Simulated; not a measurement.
# C2H2O3: shift of H7 from O5 to C3, part 2 of 2

Aim: the minimum-energy path and barrier of the shift of H7 from O5 to C3. The ends are relaxed first, then joined by a nudged elastic band. SMILES of the start: O=C=C(O)O.

RKS PBE0-D4/6-31G*. The steps go on from the part before.

### Step 6. The band

crystal.atoms is end A as relaxed above, and neb.final_atoms is end B, turned to lie on A. With 9 inner images the band has 11 in all. The start path is listed, through a guess of the saddle.

File input.yaml:

```yaml
crystal:
  periodic: [false, false, false]
  atoms:
    - { symbol: O, position_ang: [0.789975, -1.831507, 1.404699] }
    - { symbol: C, position_ang: [0.38154, -1.021703, 0.661599] }
    - { symbol: C, position_ang: [-0.071775, -0.089985, -0.162334] }
    - { symbol: O, position_ang: [-1.392051, 0.271616, -0.105379] }
    - { symbol: O, position_ang: [0.710172, 0.315869, -1.211637] }
    - { symbol: H, position_ang: [-1.469131, 1.117055, 0.362261] }
    - { symbol: H, position_ang: [1.11257, 1.170554, -0.99491] }
basis:
  gaussian: { orbitals: "6-31G*" }
hamiltonian:
  xc: pbe0
  dispersion: d4
neb:
  order_check: false
  images: 9
  f_tol: 0.03
  max_iterations: 60
  final_atoms:
    - { symbol: O, position_ang: [1.61542427, -2.53169648, 1.33352447] }
    - { symbol: C, position_ang: [1.7672548, -1.59557673, 0.71031548] }
    - { symbol: C, position_ang: [-0.32500994, 0.58821295, -0.32618967] }
    - { symbol: O, position_ang: [-0.98538141, 1.60860385, -0.88212404] }
    - { symbol: O, position_ang: [-0.83395796, -0.29037488, 0.32032776] }
    - { symbol: H, position_ang: [-1.92529136, 1.48719124, -0.65732961] }
    - { symbol: H, position_ang: [0.74826159, 0.66553905, -0.5442254] }
  initial_path:
    images:
      - { positions_ang: [[0.789975, -1.831507, 1.404699], [0.38154, -1.021703, 0.661599], [-0.071775, -0.089985, -0.162334], [-1.392051, 0.271616, -0.105379], [0.710172, 0.315869, -1.211637], [-1.469131, 1.117055, 0.362261], [1.11257, 1.170554, -0.99491]] }
      - { positions_ang: [[0.85299915, -1.83598752, 1.32803076], [0.40346754, -0.99329578, 0.64168836], [-0.07733779, -0.03591481, -0.12361465], [-1.38323538, 0.28747119, -0.0532008], [0.70355907, 0.47916962, -1.0912464], [-1.49408113, 1.13348486, 0.22900042], [1.05592853, 0.89697144, -0.97635869]] }
      - { positions_ang: [[0.9160233, -1.84046804, 1.25136253], [0.42539508, -0.96488856, 0.62177771], [-0.08290058, 0.01815538, -0.0848953], [-1.37441976, 0.30332637, -0.0010226], [0.69694615, 0.64247024, -0.9708558], [-1.51903125, 1.14991472, 0.09573984], [0.99928705, 0.62338889, -0.95780738]] }
      - { positions_ang: [[0.97904745, -1.84494856, 1.17469429], [0.44732262, -0.93648134, 0.60186707], [-0.08846336, 0.07222557, -0.04617595], [-1.36560413, 0.31918156, 0.0511556], [0.69033322, 0.80577086, -0.8504652], [-1.54398138, 1.16634458, -0.03752075], [0.94264558, 0.34980633, -0.93925607]] }
      - { positions_ang: [[1.0420716, -1.84942909, 1.09802605], [0.46925016, -0.90807412, 0.58195643], [-0.09402615, 0.12629576, -0.0074566], [-1.35678851, 0.33503675, 0.1033338], [0.6837203, 0.96907148, -0.7300746], [-1.56893151, 1.18277444, -0.17078133], [0.88600411, 0.07622377, -0.92070476]] }
      - { positions_ang: [[1.10509575, -1.85390961, 1.02135782], [0.4911777, -0.87966689, 0.56204579], [-0.09958894, 0.18036596, 0.03126275], [-1.34797289, 0.35089193, 0.155512], [0.67710737, 1.13237209, -0.609684], [-1.59388163, 1.1992043, -0.30404191], [0.82936263, -0.19735878, -0.90215345]] }
      - { positions_ang: [[1.20716146, -1.98946698, 1.08379115], [0.74639312, -1.02284886, 0.59169973], [-0.14467314, 0.26193535, -0.04022773], [-1.27545459, 0.60243432, -0.05201521], [0.37489431, 0.8478227, -0.42368165], [-1.66016358, 1.25680169, -0.37469945], [0.81314243, -0.02477922, -0.83056784]] }
      - { positions_ang: [[1.30922716, -2.12502436, 1.14622448], [1.00160854, -1.16603083, 0.62135367], [-0.18975734, 0.34350475, -0.11171822], [-1.2029363, 0.8539767, -0.25954242], [0.07268124, 0.56327331, -0.23767929], [-1.72644553, 1.31439908, -0.44535699], [0.79692222, 0.14780035, -0.75898223]] }
      - { positions_ang: [[1.41129286, -2.26058173, 1.20865781], [1.25682396, -1.3092128, 0.65100761], [-0.23484154, 0.42507415, -0.1832087], [-1.130418, 1.10551908, -0.46706962], [-0.22953183, 0.27872391, -0.05167694], [-1.79272747, 1.37199646, -0.51601453], [0.78070201, 0.32037992, -0.68739662]] }
      - { positions_ang: [[1.51335856, -2.3961391, 1.27109114], [1.51203938, -1.45239476, 0.68066154], [-0.27992574, 0.50664355, -0.25469918], [-1.0578997, 1.35706147, -0.67459683], [-0.53174489, -0.00582548, 0.13432541], [-1.85900942, 1.42959385, -0.58667207], [0.7644818, 0.49295948, -0.61581101]] }
      - { positions_ang: [[1.61542427, -2.53169648, 1.33352447], [1.7672548, -1.59557673, 0.71031548], [-0.32500994, 0.58821295, -0.32618967], [-0.98538141, 1.60860385, -0.88212404], [-0.83395796, -0.29037488, 0.32032776], [-1.92529136, 1.48719124, -0.65732961], [0.74826159, 0.66553905, -0.5442254]] }
```

Run with:

```console
$ dft run input.yaml --threads 1 --pin off --max-ram 2048MiB --backend cpu --events-out ev --progress --plain --runs-dir out
```

Output:

```text
Warning: RAYON_NUM_THREADS=1 ignored (pool sized by the plan → 1); use --threads N
Engine: dft, aarch64-unknown-linux-gnu
Functional definition: PBE0
  parameter a = 0.25
  parameter kappa = 0.804
  parameter beta = 0.06672455060314922
  exchange = (1 - a)*pbe_x(kappa = kappa, mu = beta*pi^2/3) + a*exact_x
  correlation = pbe_c(beta = beta)
799 factors; integrals over basis functions are off by at most 3.4e-4 eV
mean field evaluation 1: about -8231.5860 eV, gradient 5.2e1 eV
mean field evaluation 2: about -8226.4508 eV, gradient 7.6e1 eV
mean field evaluation 4: about -8236.0722 eV, gradient 4.5e0 eV
mean field evaluation 8: about -8236.1370 eV, gradient 8.5e-2 eV
mean field evaluation 16: about -8236.1370 eV, gradient 7.0e-5 eV
mean field -8236.13701210 eV, -302.6724525405 hartree, gradient 7.0e-5 eV, S^2 0.000000; 0 other end points of the search recorded, 0 dependent functions left out
[... 3 lines left out ...]
mean field -8237.88582308 eV, -302.7367201588 hartree, gradient 1.9e-5 eV, S^2 0.000000; 0 other end points of the search recorded, 0 dependent functions left out
[... 2 lines left out ...]
NEB end point (image 0): max|allowed force component| = 6.205e-3 eV/Å (the criterion of neb.relax_end_points is 1.000e-2)
NEB end point (image 10): max|allowed force component| = 7.229e-3 eV/Å (the criterion of neb.relax_end_points is 1.000e-2)
[... 2 lines left out ...]
mean field -8222.45727053 eV, -302.1697313103 hartree, gradient 9.4e-6 eV, S^2 0.000000; 0 other end points of the search recorded, 0 dependent functions left out
[... 4 lines left out ...]
mean field -8134.66114250 eV, -298.9432831154 hartree, gradient 3.4e-5 eV, S^2 0.000000; 0 other end points of the search recorded, 0 dependent functions left out
[... 3 lines left out ...]
mean field -8217.43701656 eV, -301.9852403799 hartree, gradient 4.7e-5 eV, S^2 0.000000; 0 other end points of the search recorded, 0 dependent functions left out
[... 4 lines left out ...]
mean field -8234.00311114 eV, -302.5940331267 hartree, gradient 7.6e-5 eV, S^2 0.000000; 0 other end points of the search recorded, 0 dependent functions left out
[... 3 lines left out ...]
mean field -8233.05740116 eV, -302.5592789259 hartree, gradient 2.6e-5 eV, S^2 0.000000; 0 other end points of the search recorded, 0 dependent functions left out
[... 4 lines left out ...]
mean field -8214.36021571 eV, -301.8721700338 hartree, gradient 3.9e-5 eV, S^2 0.000000; 0 other end points of the search recorded, 0 dependent functions left out
[... 4 lines left out ...]
mean field -7837.39593673 eV, -288.0189882970 hartree, gradient 4.8e-5 eV, S^2 0.000000; 0 other end points of the search recorded, 0 dependent functions left out
[... 3 lines left out ...]
mean field -6901.74368680 eV, -253.6344023201 hartree, gradient 8.8e-5 eV, S^2 0.000000; 0 other end points of the search recorded, 0 dependent functions left out
[... 2 lines left out ...]
[...]
NEB iter   1: max|band force component| = 8.562e3 eV/Å  barrier→ = 1334.3992 eV  barrier← = 1336.1320 eV  Δτ_max = 0.2000 Å  (315 SCF iters)
NEB iter   2: max|band force component| = 2.119e3 eV/Å  barrier→ = 479.4557 eV  barrier← = 481.1884 eV  Δτ_max = 0.2000 Å  (387 SCF iters)
[... from here on, the SCF cycles and remarks between the steps are left out, and one step in 2 is shown ...]
NEB iter   4: max|band force component| = 9.074e2 eV/Å  barrier→ = 209.7872 eV  barrier← = 211.5200 eV  Δτ_max = 0.1833 Å  (348 SCF iters)
NEB iter   6: max|band force component| = 5.365e2 eV/Å  barrier→ = 118.6525 eV  barrier← = 120.3852 eV  Δτ_max = 0.1030 Å  (322 SCF iters)
NEB iter   8: max|band force component| = 1.745e2 eV/Å  barrier→ = 44.6142 eV  barrier← = 46.3469 eV  Δτ_max = 0.1027 Å  (306 SCF iters)
NEB iter  10: max|band force component| = 7.154e1 eV/Å  barrier→ = 20.8212 eV  barrier← = 22.5540 eV  Δτ_max = 0.2000 Å  (326 SCF iters)
NEB iter  12: max|band force component| = 2.419e1 eV/Å  barrier→ = 7.6612 eV  barrier← = 9.3940 eV  Δτ_max = 0.1986 Å  (323 SCF iters)
NEB iter  14: max|band force component| = 1.363e1 eV/Å  barrier→ = 3.8660 eV  barrier← = 5.5988 eV  Δτ_max = 0.1970 Å  (328 SCF iters)
NEB iter  16: max|band force component| = 5.841e0 eV/Å  barrier→ = 2.2601 eV  barrier← = 3.9929 eV  Δτ_max = 0.1963 Å  (322 SCF iters)
NEB iter  18: max|band force component| = 5.459e0 eV/Å  barrier→ = 1.6437 eV  barrier← = 3.3764 eV  Δτ_max = 0.1007 Å  (325 SCF iters)
NEB iter  20: max|band force component| = 2.671e0 eV/Å  barrier→ = 1.5874 eV  barrier← = 3.3202 eV  Δτ_max = 0.1013 Å  (281 SCF iters)
NEB iter  22: max|band force component| = 1.706e0 eV/Å  barrier→ = 1.0493 eV  barrier← = 2.7820 eV  Δτ_max = 0.1018 Å  (279 SCF iters)
NEB iter  24: max|band force component| = 1.803e0 eV/Å  barrier→ = 0.7587 eV  barrier← = 2.4915 eV  Δτ_max = 0.1012 Å  (280 SCF iters)
NEB iter  26: max|band force component| = 2.922e0 eV/Å  barrier→ = 0.8237 eV  barrier← = 2.5564 eV  Δτ_max = 0.1005 Å  (305 SCF iters)
NEB iter  28: max|band force component| = 2.405e0 eV/Å  barrier→ = 1.4616 eV  barrier← = 3.1944 eV  Δτ_max = 0.1006 Å  (296 SCF iters)
NEB iter  30: max|band force component| = 1.815e0 eV/Å  barrier→ = 1.1427 eV  barrier← = 2.8754 eV  Δτ_max = 0.0503 Å  (287 SCF iters)
NEB iter  32: max|band force component| = 1.912e0 eV/Å  barrier→ = 0.8459 eV  barrier← = 2.5787 eV  Δτ_max = 0.2000 Å  (273 SCF iters)
NEB iter  34: max|band force component| = 2.641e0 eV/Å  barrier→ = 1.1031 eV  barrier← = 2.8358 eV  Δτ_max = 0.2000 Å  (274 SCF iters)
NEB iter  36: max|band force component| = 3.585e0 eV/Å  barrier→ = 1.7107 eV  barrier← = 3.4435 eV  Δτ_max = 0.2000 Å  (313 SCF iters)
NEB iter  38: max|band force component| = 3.184e0 eV/Å  barrier→ = 1.0206 eV  barrier← = 2.7534 eV  Δτ_max = 0.2000 Å  (271 SCF iters)
NEB iter  40: max|band force component| = 1.087e0 eV/Å  barrier→ = 0.4451 eV  barrier← = 2.1778 eV  Δτ_max = 0.2000 Å  (303 SCF iters)
NEB iter  42: max|band force component| = 1.166e0 eV/Å  barrier→ = 0.4258 eV  barrier← = 2.1586 eV  Δτ_max = 0.2000 Å  (289 SCF iters)
NEB iter  44: max|band force component| = 7.417e-1 eV/Å  barrier→ = 0.4406 eV  barrier← = 2.1733 eV  Δτ_max = 0.2000 Å  (281 SCF iters)
NEB iter  46: max|band force component| = 1.191e0 eV/Å  barrier→ = 0.8290 eV  barrier← = 2.5617 eV  Δτ_max = 0.2000 Å  (294 SCF iters)
NEB iter  48: max|band force component| = 1.713e0 eV/Å  barrier→ = 0.8377 eV  barrier← = 2.5705 eV  Δτ_max = 0.1986 Å  (292 SCF iters)
NEB iter  50: max|band force component| = 2.103e0 eV/Å  barrier→ = 1.9153 eV  barrier← = 3.6481 eV  Δτ_max = 0.1972 Å  (287 SCF iters)
NEB iter  52: max|band force component| = 1.594e0 eV/Å  barrier→ = 2.3500 eV  barrier← = 4.0827 eV  Δτ_max = 0.1959 Å  (300 SCF iters)
NEB iter  54: max|band force component| = 1.623e0 eV/Å  barrier→ = 2.1163 eV  barrier← = 3.8490 eV  Δτ_max = 0.1007 Å  (288 SCF iters)
NEB iter  56: max|band force component| = 1.105e0 eV/Å  barrier→ = 1.6849 eV  barrier← = 3.4176 eV  Δτ_max = 0.1994 Å  (287 SCF iters)
NEB iter  58: max|band force component| = 2.177e0 eV/Å  barrier→ = 1.5054 eV  barrier← = 3.2382 eV  Δτ_max = 0.1015 Å  (295 SCF iters)
NEB iter  60: max|band force component| = 8.631e-1 eV/Å  barrier→ = 1.5315 eV  barrier← = 3.2642 eV  Δτ_max = 0.1014 Å  (292 SCF iters)
[...]
this run last wrote the band of iteration 60 to <dir>
Error: NEB band did not converge after 60 iterations: max|band force component| = 8.63e-1 eV/Å (threshold 3.0e-2); raise `neb.max_iterations` in a new run, which can start from the last band evaluated (`neb.initial_path`, with `crystal.atoms` and `neb.final_atoms` set to its first and last images), add images, or start from endpoints closer to local minima. Where this run's directory can be resumed (`checkpoint.write`), a resume goes on for up to `neb.max_iterations` more; to start a new run from the last band, take its images' positions from the `neb_iteration` event of iteration 60 (`data.images[].positions_ang`), in the event stream of the run that computed that iteration (not this run's, if it was resumed behind it). With `checkpoint.write`, `steps/00-neb/state/checkpoint.json` in the run directory holds the last saved band, under `neb.evaluated.images[].positions_ang` (a band under a hybrid functional on support functions is neither saved nor resumed: `neb.initial_path` says where its path is): check the last entry of `neb.iterations` there, which is earlier than 60 if that iteration was not saved or its write failed. If the band's step has no `state` directory and holds `state.next`, a write was cut short, and the file is under `state.next` instead (behind a loss of power it can be under `state.prev`)
this run wrote the band of iteration 60 to <dir> as well, whether or not its events were kept: a new run's `neb.initial_path` can list its `images[].positions_ang`
a run's events are kept only if it was started with --events-out <file>, and are in that file
```

It took 20 min on 1 thread of Arm Neoverse V1, shared host; peak memory 0.17 GiB.

### Step 7. What the band shows

The run ended unconverged after 60 band iterations. The table shows its last band, which is no minimum-energy path. Images 0 and 10 are the ends. Energies count from image 0; the path length is the program's own measure over all atoms.

| image | path (Å) | energy (eV) | H7–O5 (Å) | H7–C3 (Å) | band force (eV/Å) |
| --- | --- | --- | --- | --- | --- |
| 0 | 0.000 | 0.0000 | 0.97 | 1.92 | - |
| 1 | 1.555 | 0.4671 | 0.97 | 1.95 | 0.048 |
| 2 | 3.110 | 0.3693 | 0.97 | 1.86 | 0.010 |
| 3 | 4.666 | 0.4004 | 0.97 | 1.87 | 0.006 |
| 4 | 6.223 | 0.2980 | 0.97 | 1.85 | 0.027 |
| 5 | 7.780 | 0.2661 | 0.97 | 1.86 | 0.113 |
| 6 | 9.337 | 0.4011 | 0.97 | 1.85 | 0.136 |
| 7 | 10.896 | 1.5315 | 0.96 | 1.79 | 0.863 |
| 8 | 12.531 | 1.2285 | 0.99 | 1.82 | 0.854 |
| 9 | 14.365 | -1.5718 | 2.01 | 1.09 | 0.222 |
| 10 | 16.163 | -1.7327 | 2.04 | 1.10 | - |

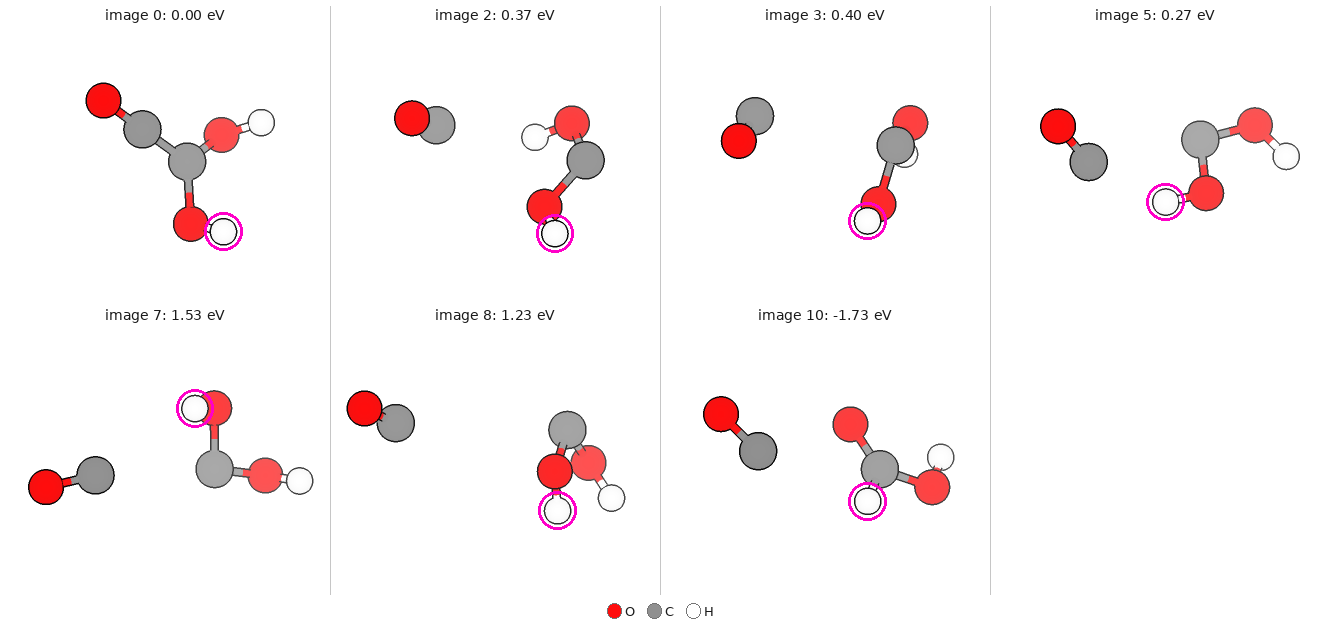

The images of the last band, seen from a chosen angle. Ringed: H7. Sticks join atoms closer than a bonding distance in each image.

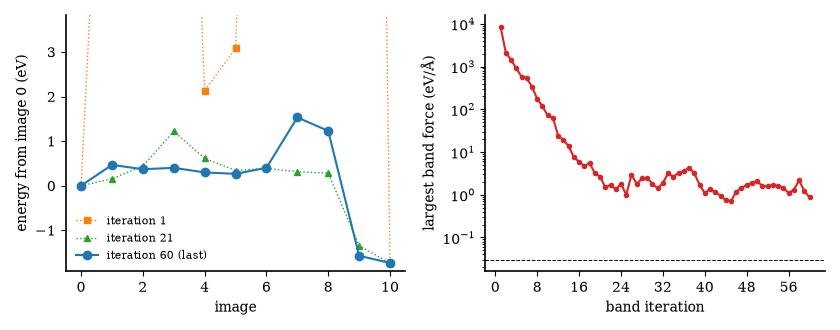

Left: energy of each image for early iterations and the last one (lines only join the points; early values far above the last band run off the scale). Right: the largest band force by iteration, with the threshold dashed.

The top of the band by iteration:

| iteration | highest image above image 0 (eV) | largest band force (eV/Å) |
| --- | --- | --- |
| 1 | 1334.3992 | 8561.524 |
| 6 | 118.6525 | 536.524 |
| 11 | 15.1662 | 62.881 |
| 16 | 2.2601 | 5.841 |
| 21 | 1.2197 | 1.483 |
| 26 | 0.8237 | 2.922 |
| 31 | 1.0038 | 1.402 |
| 36 | 1.7107 | 3.585 |
| 41 | 0.4383 | 1.364 |
| 46 | 0.8290 | 1.191 |
| 51 | 2.2739 | 1.572 |
| 56 | 1.6849 | 1.105 |
| 60 | 1.5315 | 0.863 |

The band as a trajectory file:

```xyz
7
image=0 dE=0.0000
O     0.790   -1.832    1.405
C     0.382   -1.022    0.662
C    -0.072   -0.090   -0.162
O    -1.392    0.272   -0.105
O     0.710    0.316   -1.212
H    -1.469    1.117    0.362
H     1.113    1.171   -0.995
7
image=1 dE=0.4671
O     0.649   -1.997    1.084
C     0.222   -1.055    0.533
C     0.068    0.323    0.180
O    -1.210    0.771    0.394
O     0.562    0.699   -1.041
H    -1.711    0.203   -0.211
H     1.481    0.988   -0.985
7
image=2 dE=0.3693
O     0.923   -2.244    0.935
C     0.001   -1.944    0.347
C    -0.169    1.414    0.175
O    -1.277    0.738    0.355
O     0.537    0.769   -0.766
H    -1.309   -0.073   -0.203
H     1.354    1.272   -0.889
7
image=3 dE=0.4004
O     1.541   -2.108    0.727
C     0.406   -2.101    0.749
C    -0.212    0.931    0.409
O    -1.510    0.861    0.269
O     0.317    0.791   -0.814
H    -1.758    0.717   -0.673
H     1.278    0.842   -0.714
7
image=4 dE=0.2980
O     1.301   -2.358    1.320
C     1.363   -1.668    0.421
C    -0.298    0.646    0.322
O    -1.528    1.095    0.356
O     0.098    0.669   -0.948
H    -1.850    1.293   -0.552
H     0.976    0.254   -0.965
7
image=5 dE=0.2661
O     2.038   -2.236    1.323
C     1.775   -1.561    0.452
C    -0.996    0.137   -0.044
O    -1.899    1.085    0.063
O     0.035    0.644   -0.722
H    -1.602    1.921   -0.361
H     0.709   -0.059   -0.755
7
image=6 dE=0.4011
O     1.883   -2.904    0.390
C     1.971   -1.776    0.470
C    -0.561    1.241   -0.390
O    -1.847    0.897   -0.446
O    -0.040    0.400    0.492
H    -2.249    1.470   -1.112
H     0.903    0.606    0.551
7
image=7 dE=1.5315
O     2.875   -2.394    0.204
C     2.204   -1.493    0.360
C    -0.729    0.357   -0.588
O    -1.652    1.250   -1.025
O    -1.089    0.144    0.692
H    -1.313    2.120   -0.776
H    -0.234   -0.052    1.088
7
image=8 dE=1.2285
O     1.948   -3.043    1.530
C     1.171   -2.532    0.877
C    -0.946    0.741    0.365
O    -1.635    1.080   -0.741
O     0.335    0.883    0.035
H    -1.093    1.805   -1.163
H     0.282    0.998   -0.949
7
image=9 dE=-1.5718
O     2.440   -2.876    1.054
C     1.951   -2.074    0.417
C    -0.631    0.709   -0.086
O    -1.068    1.259   -1.222
O    -1.214    0.706    0.959
H    -1.820    1.817   -0.979
H     0.403    0.392   -0.188
7
image=10 dE=-1.7327
O     1.615   -2.532    1.334
C     1.767   -1.596    0.710
C    -0.325    0.588   -0.326
O    -0.985    1.609   -0.882
O    -0.834   -0.290    0.320
H    -1.925    1.487   -0.657
H     0.748    0.666   -0.544
```

### Step 8. What came out

The summary covers parts 1 to 2.

| quantity | value |
| --- | --- |
| end A | 19 moves, 0.739 eV lower |
| end B | 30 moves, 5.393 eV lower |
| band | not converged after 60 iterations |
| highest image of the last band | 1.53 eV above image 0 (no barrier of the system) |

**Reading.** The band did not converge, so no barrier can be quoted. Its largest force still stood at 0.86 eV/Å, against a threshold of 0.03. By distance, end A alone has C2–C3, O5–H7 and end B alone has C3–H7.
